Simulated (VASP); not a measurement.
**1T-PdTe2 monolayer and its bilayer**

What are the lattice, gap and band positions of 1T-PdTe2 monolayer, and what does a second sheet change?

Program: VASP 6.6.1. Level of theory: optB86b-vdW; plane waves and PAW (Pd, Te), in the first sound run; inputs show where later runs differ. Results are calculated unless marked as measured.

## Step 1: Starting point

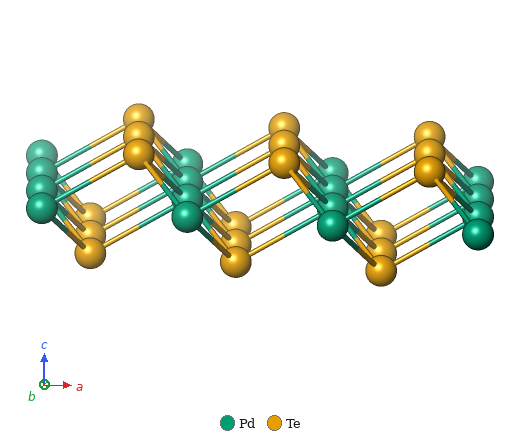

Start, viewed nearly edge on; palladium teal, tellurium orange. 3×3×1 cells are drawn. Some periodic images of atoms are drawn too.

The cell holds 3 atoms: 1 Pd and 2 Te. Its edges and angles: a = 4.030 Å, b = 4.030 Å, c = 22.000 Å, α = 90.0°, β = 90.0°, γ = 120.0°. Vacuum lies along c.

Coordinates:

```xyz
3
Lattice="4.0300 0.0000 0.0000 -2.0150 3.4901 0.0000 0.0000 0.0000 22.0000" Properties=species:S:1:pos:R:3
Pd    0.0000    0.0000   11.0000
Te    0.0000    2.3267    9.7000
Te    2.0150    1.1634   12.3000
```

## Step 2: Relaxing the monolayer

The sheet's cell relaxes in its plane with the atoms, while the vacuum is kept.

INCAR reads:

```
SYSTEM = Te2Pd
PREC = Normal
ENCUT = 350
EDIFF = 1E-06
NELM = 120
ISMEAR = 0
SIGMA = 0.03
LREAL = .FALSE.
ALGO = Normal
GGA = MK
AGGAC = 0
LUSE_VDW = .TRUE.
PARAM1 = 0.1234
PARAM2 = 1
LASPH = .TRUE.
NBANDS = 17
LORBIT = 11
LWAVE = .FALSE.
LCHARG = .FALSE.
KPAR = 4
IBRION = 2
NSW = 50
ISIF = 3
EDIFFG = -0.015
POTIM = 0.4
IDIPOL = 3
LDIPOL = .TRUE.
DIPOL = 0.5 0.5 0.5
LATTICE_CONSTRAINTS = .TRUE. .TRUE. .FALSE.
```

POSCAR reads:

```
Te2Pd
1.0
    4.0300000000      0.0000000000      0.0000000000
   -2.0150000000      3.4900823773      0.0000000000
    0.0000000000      0.0000000000     22.0000000000
Pd Te
1 2
Direct
    0.0000000000      0.0000000000      0.5000000000
    0.3333333333      0.6666666667      0.4409090909
    0.6666666667      0.3333333333      0.5590909091
```

KPOINTS reads:

```
Automatic mesh
0
Gamma
9 9 1
0 0 0
```

Potentials, in the order of the species: Pd and Te (PBE family, release 64).

On the command line:

```console
$ mpirun -np 4 vasp_std
```

Then come: A second relaxation; vacuum level and density of states; the slab in a field, field -0.1; the slab in a field, field 0.1; with spin-orbit coupling; A rigid stacking; relaxing the bilayer; levels and bands of the bilayer; putting the energies together.

**Question.** What will these runs give for the gap with spin orbit and interlayer gap?

The monolayer relaxes to a = 3.969 Å and has a gap of 0.13 eV (0.00 eV with spin-orbit coupling). The ionisation potential is 4.66 eV at both faces. Of 5 rigid stackings the lowest has the upper sheet turned by 180 degrees and shifted by (0.33, 0.67) in cell vectors, and the highest lies 14.0 meV/Å² above it. Relaxed, the sheets lie 2.65 Å apart and bind by 38.6 meV/Å². The next stacking lies close, and only the lowest was relaxed, so the order could change. The second sheet narrows the gap, to 0.00 eV. All runs are without spin polarisation. The bilayer keeps the monolayer's lattice, and only high-symmetry stackings were tried. Semilocal gaps are too small.

```
lattice a                                        : 3.97 Å
monolayer gap                                    : 0.134 eV
gap with spin orbit                              : 0 eV
binding energy                                   : -38.6 meV/Å²
interlayer gap                                   : 2.65 Å
bilayer gap                                      : 0 eV
polarisability per area of the slab or monolayer : 0.449 Å
```

Levels against the vacuum, binding and the bilayer's gap are without spin-orbit coupling.

Wall times in the study that this comes from, which may hold more runs than are used here (VASP, Te2Pd, k-mesh 9×9×1, cutoff 350 eV), all on 4 MPI ranks of Intel Xeon 6975P-C (Granite Rapids), shared host:

| run | level | atoms | runs | wall time |
| --- | --- | --- | --- | --- |
| cell relaxation | optB86b-vdW | 3 | 2 | 37 s to 3 min each |
| SCF and bands | optB86b-vdW | 3 | 1 | 19 s |
| SCF | optB86b-vdW | 3 | 2 | 39 to 40 s each |
| SCF and bands | optB86b-vdW, spin-orbit | 3 | 1 | 96 s |
| SCF | optB86b-vdW | 6 | 4 | 35 to 45 s each |
| relaxation of atoms | optB86b-vdW | 6 | 1 | 15 min |
| SCF and bands | optB86b-vdW | 6 | 1 | 60 s |

[Lines on the potential files, build, host, timing and source positions are cut from VASP's logs without a mark.]

[Logs are printed without paths, hosts, clocks, repeated set-up lines and the standing remarks that a program may print on its own settings, such as how far it seeks lower states.]

[Hosts, paths, dates, database ids (printed as entryN), source tags and the programs' standing remarks are cut or masked in the printed files.]

[Runs that stopped without an error message from VASP are left out.]

[In band tables of VASP the shares of atoms and orbitals are scaled to a sum of 1 inside the atoms' spheres.]
